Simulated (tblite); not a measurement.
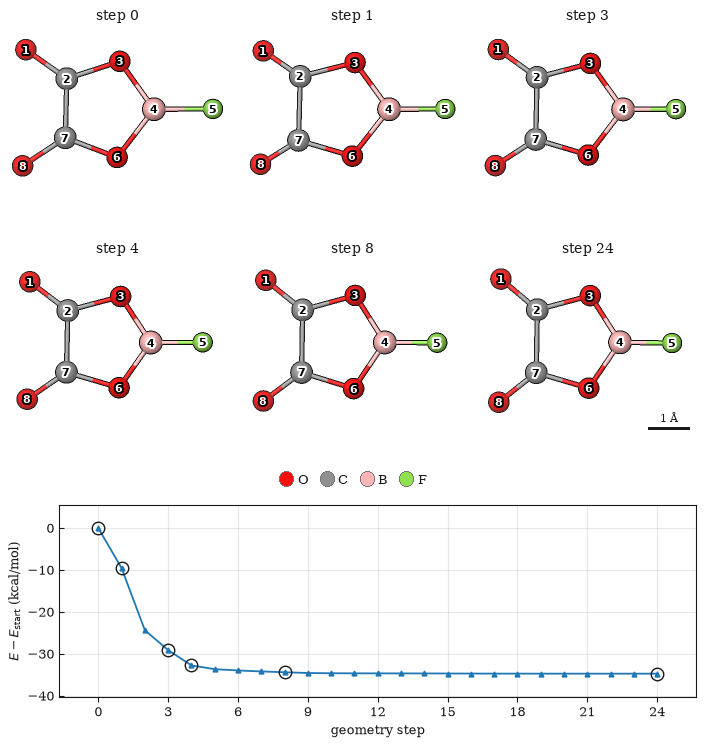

Frames of a relaxation of BC2O4F, marked on the history of the run. Style: ball-and-stick. Shown face on.

All numbers below come from GFN2-xTB geometry optimisation, gas phase (tblite). 

> What happens along the run?

The energy falls by 34.7 kcal/mol in 24 geometry steps. The atom that moves furthest after the best rigid fit is F5 (0.28 Å). By element the largest moves are F 0.28 Å, O 0.18 Å, B 0.13 Å, C 0.05 Å. Among the contacts that change: B4–F5 1.458 → 1.297 Å, B4–O6 1.503 → 1.374 Å, C2–C7 1.460 → 1.556 Å, C7–O8 1.272 → 1.183 Å. Bond angles that change, for instance: O3–B4–O6 106.4° → 112.6°, C2–C7–O8 124.2° → 129.0°, F5–B4–O6 127.6° → 123.6°. From step 0 to 1: O8 moves most (0.08 Å), energy −9.56 kcal/mol. From step 1 to 3: F5 moves most (0.11 Å), energy −19.5 kcal/mol. From step 3 to 4: F5 moves most (0.08 Å), energy −3.66 kcal/mol. From step 4 to 8: O8 moves most (0.05 Å), energy −1.62 kcal/mol. From step 8 to 24: F5 moves most (0.06 Å), energy −0.34 kcal/mol.

Cost: the GFN2-xTB geometry optimisation behind this (8 atoms in its input) took 0.09 s of wall time on one thread of Arm Neoverse V1, with a peak memory of 0.18 GiB. The host was shared with other jobs, which can slow a run.
